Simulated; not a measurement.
**Au2S: one candidate structure**

Where does Au2S go from the start given, BeCl2 type (Ibam, No. 72)?

Program: an electronic-structure code. Level of theory: DFT PBE, scalar-relativistic, plane waves, PAW. These are calculated values, not measurements.

1 further run of the same task is left out (set aside as unsound or not needed).

## (1) The structure to begin with

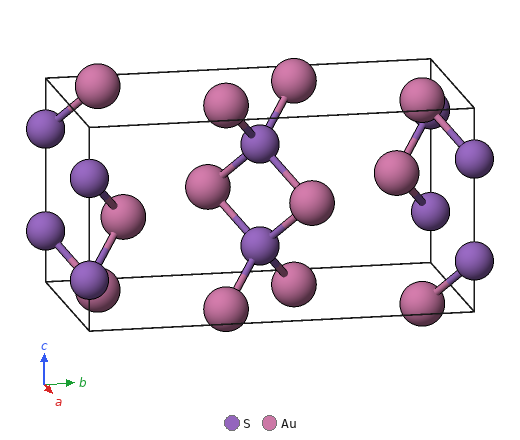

Start, viewed slightly off an axis; sulfur purple, gold pink. Atoms on the faces are drawn again on the opposite ones. The cell drawn here is the conventional one.

Structure file:

```cif
data_structure
_symmetry_space_group_name_H-M 'P 1'
_symmetry_Int_Tables_number 1
_cell_length_a 6.2030
_cell_length_b 6.2030
_cell_length_c 6.2030
_cell_angle_alpha 129.131
_cell_angle_beta 74.321
_cell_angle_gamma 129.729
_cell_volume 138.80
loop_
_atom_site_label
_atom_site_type_symbol
_atom_site_fract_x
_atom_site_fract_y
_atom_site_fract_z
_atom_site_occupancy
S1 S 0.25000 0.25000 0.00000 1
S2 S 0.75000 0.75000 0.00000 1
Au1 Au 0.11171 0.20700 0.31871 1
Au2 Au 0.88829 0.79300 0.68129 1
Au3 Au 0.38829 0.70700 0.09529 1
Au4 Au 0.61171 0.29300 0.90471 1
```

## (2) Probe: one point at the start

File input.yaml:

```yaml
crystal:
  lattice:
    - [-2.6640361679, 4.9434631406, 2.6347998201]
    - [2.6640361679, -4.9434631406, 2.6347998201]
    - [2.6640361679, 4.9434631406, -2.6347998201]
  atoms:
    - { symbol: S, position: [0.25, 0.25, 0.0] }
    - { symbol: S, position: [0.75, 0.75, 0.0] }
    - { symbol: Au, position: [0.11171, 0.207, 0.31871] }
    - { symbol: Au, position: [0.88829, 0.793, 0.68129] }
    - { symbol: Au, position: [0.38829, 0.707, 0.09529] }
    - { symbol: Au, position: [0.61171, 0.293, 0.90471] }
basis:
  ecutwfc: 420
kpoints:
  mp_grid: { grid: [6, 6, 6] }
hamiltonian:
  xc: pbe
scf:
  occupations: { method: gaussian, width: 0.1 }
  lower_state_search: "off"
output:
  forces: true
  stress: true
  eigenvalues: true
```

On the command line:

```
$ dft run input.yaml --threads 1 --pin off --max-ram 2560MiB --backend cpu --events-out ev --progress --plain --runs-dir out
```

Standard output (excerpt; [...] marks lines left out):

```text
[...]
SCF converged after 7 iterations
Free energy (F): -54388.106356 eV
[...]
E sigma→0 (E₀):  -54388.101009 eV
Entropy (-TS):   -0.010693 eV (-1.782 meV/atom)
Fermi energy:    11.752983 eV
[...]
--- Forces (eV/Å), atoms counted from 1 ---
  atom   1  S      0.00000000     0.00000000     0.00000000
  atom   2  S      0.00000000     0.00000000     0.00000000
  atom   3  Au     7.33035949     7.83984795     0.00000000
  atom   4  Au    -7.33035949    -7.83984795     0.00000000
  atom   5  Au     7.33035949    -7.83984795     0.00000000
  atom   6  Au    -7.33035949     7.83984795    -0.00000000
[...]
--- Stress (GPa, compression-positive) ---
       32.619704       0.000000       0.000000
        0.000000      33.758546       0.000000
        0.000000       0.000000      65.785600
  P = ⅓ Tr σ = 44.0546 GPa (440.546 kbar)
--- Band table (eV; the first three rows and the last of 46) ---
[...]
```

Wall time 12 s (1 thread of Arm Neoverse V2, shared host); peak memory 0.54 GiB.

Read-out: pressure 44.1 GPa, largest force 10.73 eV/Å, gap on this mesh none (metal). Stress or forces are large, so a loose relaxation on a coarse mesh comes first.

[end of part 1 of 4]
